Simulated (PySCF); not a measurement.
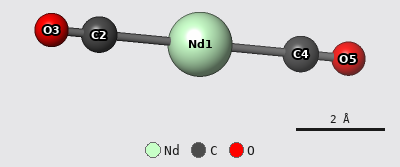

Starting structure of NdC2O2 (charge +3). The picture is a ball-and-stick view, seen at a tilt.

These are results of RKS PBE0, Nd lcecp-1-SVP with ECP49, C def2-SVP, O def2-SVP; non-relativistic Hamiltonian with scalar-relativistic core potentials; density fitting (PySCF), not measurements.

Input
```
mol = gto.M(atom='''
Nd     0.00000     0.00000     0.00000
C      0.00000     0.00000     2.43110
O      0.00000     0.00000     3.58110
C      0.00000     0.00000    -2.43110
O      0.00000     0.00000    -3.58110''',
    basis={'Nd': 'lcecp-1-SVP', 'C': 'def2-SVP', 'O': 'def2-SVP'},
    ecp={'Nd': 'lcecp-1-SVP'},
    charge=3, spin=0)
mf = dft.RKS(mol, xc='PBE0')
mf.grids.atom_grid = (50, 194)  # f atoms: at least (60, 302), unpruned
mf = mf.density_fit()  # Nd AutoAux, C def2-universal-JKFIT, O def2-universal-JKFIT
mf.conv_tol = 1e-08; mf.max_cycle = 55
mf.kernel(dm0)
# quasi-Newton relaxation in Cartesian coordinates to a largest gradient under 0.00045 Eh/bohr, steps kept in the point group
```

Launched with:
```bash
OMP_NUM_THREADS=2 python run.py
```

> Predict the outcome.

Over 6 geometry steps the energy falls by 78.5 kJ/mol. Largest force component: 7.3 eV/Å at the start, 0.0027 eV/Å at the end. The largest moves after the best rigid fit, 0.29 Å, are those of C2 and C4. By element the largest moves are C 0.29 Å, O 0.25 Å. Nd stays in place. Among the contacts that change: Nd1–C2 2.431 → 2.720 Å, C2–O3 1.150 → 1.112 Å. Cost: 19 s on 2 threads of Arm Neoverse V1, with other jobs on the host, peak memory 0.71 GiB.

History of the run:

| step | E − E(0), kJ/mol | largest force component, eV/Å |
| --- | --- | --- |
| 0 | 0.00 | 7.3006 |
| 1 | -11.40 | 9.2831 |
| 2 | -63.51 | 1.1748 |
| 3 | -73.43 | 0.7712 |
| 4 | -78.08 | 0.1797 |
| 5 | -78.45 | 0.0174 |
| 6 | -78.46 | 0.0027 |

Final geometry:

```xyz
5

Nd    0.0000    0.0000    0.0000
C     0.0000    0.0000    2.7204
O     0.0000    0.0000    3.8325
C     0.0000    0.0000   -2.7204
O     0.0000    0.0000   -3.8325
```

The end point in the same view:

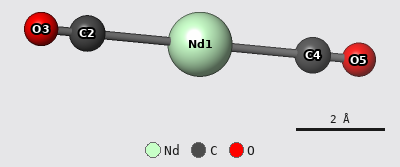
